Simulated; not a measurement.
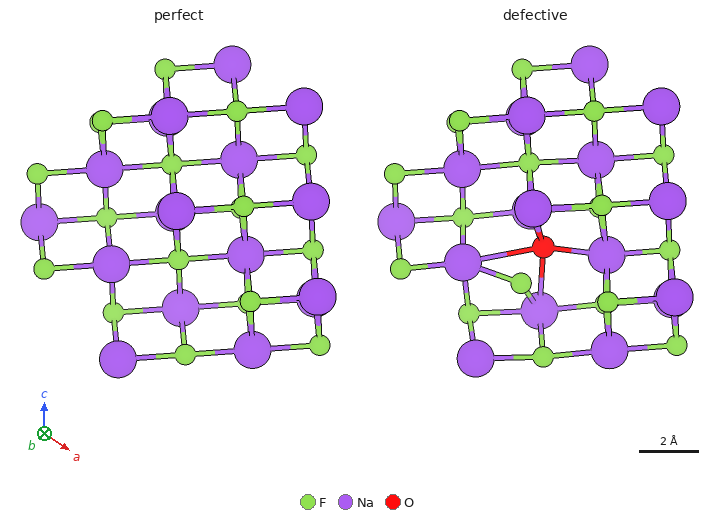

Left: perfect NaF. Right: the same region with one point defect, after relaxing the atoms in a supercell of 64 sites. Style: ball-and-stick. Shown: the atoms within 6.0 Å of one point, in a slice 3.4 Å thick across the line of sight, along the b axis.

Method: DFT, PBEsol, PAW, plane waves. (plane-wave cutoff 420 eV; k-point mesh 1 × 1 × 1; mesh shifted by (0.25, 0.25, 0.25); no spin polarisation) Fermi-Dirac smearing of 0.01 eV. The axes drawn are those of the host's conventional cell.

Which defect is it?

Answer. An extra oxygen atom is put between the host's atoms (an interstitial).

The charge state of the cell is 0.

How does the lattice respond?

Answer. The O atom starts with 4 Na at 2.00 to 2.01 Å, 4 F at 2.00 to 2.01 Å around its place and ends with 1 F at 1.46 Å. Of the host's atoms, a fluorine atom moves furthest from its site, by 0.96 Å. The O atom itself moves 1.49 Å from where it was put.

Timing: the PBEsol relaxation behind this (65 atoms in its input) took 19 s (wall time) on one NVIDIA GB300 GPU, with 8 threads of Arm Neoverse V2. The machine was shared with other jobs. The program was a development build.
